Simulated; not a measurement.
# Phonon calculation of Al2GaP3

System: Al2GaP3 (I-4m2, 6 atoms in the cell).
Method: DFT PBE, scalar-relativistic, plane waves, PAW.

The structure was made by a generator, so it may or may not be a known phase.

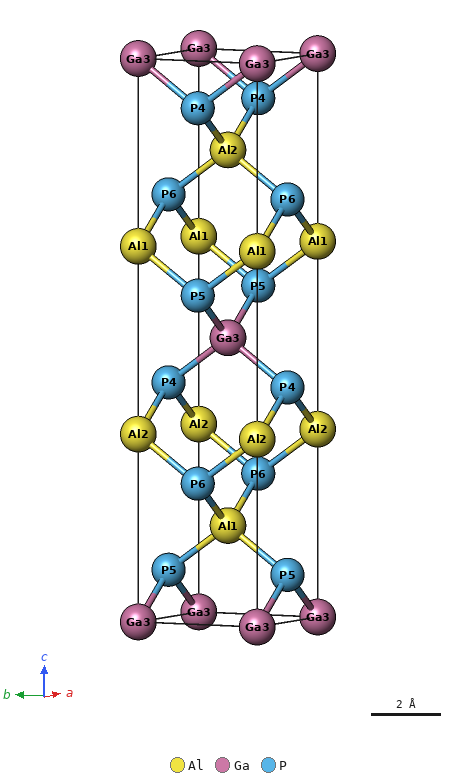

**Figure 1.** The structure as given in the input (ball-and-stick view of the cell 2 times as large as that of the calculation, set on its symmetry axes, seen at an oblique angle; atoms are numbered from 1 in the order of the input). Near neighbours in the crystal (not all of them lie inside the picture): Al has 4 P at 2.38 Å; Ga has 4 P at 2.39 Å; P has 2 Al at 2.38 Å and 2 Ga at 2.39 Å; P has 4 Al at 2.38 Å.

The input
```yaml
crystal:
  lattice:
    - [-1.9478324763, 1.9478324763, 8.2564101919]
    - [1.9478324763, -1.9478324763, 8.2564101919]
    - [1.9478324763, 1.9478324763, -8.2564101919]
  atoms:
    - { symbol: Al, position: [0.6666735131, 0.6666735131, 0.0] }
    - { symbol: Al, position: [0.3333264869, 0.3333264869, 0.0] }
    - { symbol: Ga, position: [0.0, 0.0, 0.0] }
    - { symbol: P, position: [0.416301129, 0.916301129, 0.5] }
    - { symbol: P, position: [0.083698871, 0.583698871, 0.5] }
    - { symbol: P, position: [0.75, 0.25, 0.5] }
basis:
  ecutwfc: 420
kpoints:
  mp_grid: { grid: [10, 10, 10] }
hamiltonian:
  xc: pbe
scf:
  occupations: { method: fixed }
output:
  eigenvalues: true
phonons:
  method: dfpt
  dielectric: true
  rigid_motions: translations
  eigenvectors: true
```

Machine: 1 thread of Intel Xeon (Granite Rapids), 128 GiB of memory available, shared host.

Command:
```bash
dft run input.yaml --threads 1 --pin off --max-ram 2560MiB --backend cpu --events-out ev --progress --plain --runs-dir out
```

What the program printed
```
Engine: dft, x86_64-unknown-linux-gnu
Pseudopotentials: kind: paw
Pseudopotential: Al, paw, valence charge 3, recommended cutoff 420 eV (normal), Al.paw
Pseudopotential: Ga, paw, valence charge 13, recommended cutoff 420 eV (normal), Ga.paw
Pseudopotential: P, paw, valence charge 5, recommended cutoff 420 eV (normal), P.paw
Functional definition: PBE
  parameter kappa = 0.804
  parameter beta = 0.06672455060314922
  exchange = pbe_x(kappa = kappa, mu = beta*pi^2/3)
  correlation = pbe_c(beta = beta)
Error: memory limit exceeded: the `dfpt response` phase of `zone-centre response` needs 2.73 GiB against the run's memory maximum of 2.50 GiB; largest carriers: field vectors 0.94 GiB, scf state 0.42 GiB, retained responses 0.32 GiB, fixed right-hand sides 0.31 GiB, unmodelled-tail allowance 0.28 GiB; this run sums exchange and correlation at basis.xc_grid: 2, the cube of that many points for each of the dense grid. On files that bring a core charge, response scratch and ion tables hold fields on all of them; on others response scratch grows little with them; f_xc linearisation point stands on all of them where there is room: a lower basis.xc_grid, in every deck of a series, takes less, down to 1, the dense grid itself (not on a resume, whose deck is fixed; beside a core charge retained responses take more at 1), and moves the response's figures (dielectric, § Limitations, phonons.method, § Limitations, and basis.xc_grid in the input reference give some figures); where the plan of --dry-run lists this phase it prices a typed number (where the key is left out runs that use forces, runs that use the stress, dielectric runs by a finite field, finite-displacement phonons, runs of phonons.displacement_patterns under a GGA or a meta-GGA, phonons by method: dfpt, dielectric runs by the response, runs on support functions, runs on PAW files under a meta-GGA or a hybrid on one, runs at kind: all_electron or under a hybrid on a GGA, runs under a text's formulas of a gradient, and runs on PAW files that evaluate rPW86 or Becke's exchange or LYP's correlation can take a finer level, which can go by the root key accuracy; a number is taken as typed); with basis.ecutrho_ratio left out a phonons.method: dfpt run under a GGA can take a denser grid at level 1, and more memory; wavefunction blocks cannot be spilled: a `phonons` calculation is not among those that spill (`scf`, `evaluate`, and `md` and `relax` at a fixed cell)
with nothing else changed it takes a maximum of at least 2.74 GiB, with nothing to spare, and 3.01 GiB leaves up to a tenth: --max-ram 3.01GiB where that set the maximum, else more of the term that did, and with no share typed, where 3.01 GiB is over 0.88 of the host's memory or its container's limit, a share of 0.88 or more that holds the maximum too (--max-ram-frac F), where one does; The budget is ten elevenths of this run's memory maximum, which was set by `override`, `--max-ram`. Only more of that lifts it, as far as the next of its terms, where there is one: `probe`, the memory found free on the host or within its container's limit (plus what this process already holds); `hard-limit-fraction`, `--max-ram-frac`'s share of the host's memory or its container's limit, at most the whole. Or run on fewer --threads (every phase holds memory for each worker), or reduce the deck (k-points, bands, cutoff, basis.xc_grid; a resume cannot: its deck is fixed); --dry-run prints the memory plan (there is none under scf.eigensolver.kind: dense, nor of a phonons: deck that is refused for the q-mesh of its integrals; under relax.cell it leaves out what runs after the relaxation; the manual's page Python interface lists what else it leaves out, under The engine at run.memory_plan())
```

What the run reported

```json
{"quantity": "outcome", "value": "refused by the program"}
{"quantity": "space group (tolerance 0.01 Å)", "value": "I-4m2 (119)"}
```

What went wrong

The program refused the input: “memory limit exceeded: the `dfpt response` phase of `zone-centre response` needs 2.73 GiB against the run's memory maximum of 2.50 GiB; largest carriers: field vectors 0.94 GiB, scf state 0.42 GiB, retained responses 0.32 GiB, fixed right-hand sides 0.31 GiB, unmodelled-tail allowance 0.28 GiB; this run sums exchange and correlation at basis.xc_grid: 2, the cube of that many points for each of the dense grid …”

Time and hardware: the PBE phonon run behind this lasted 2.1 s of wall time on one thread of Intel Xeon 6975P-C (Granite Rapids). The machine was shared, and the program was a development build.
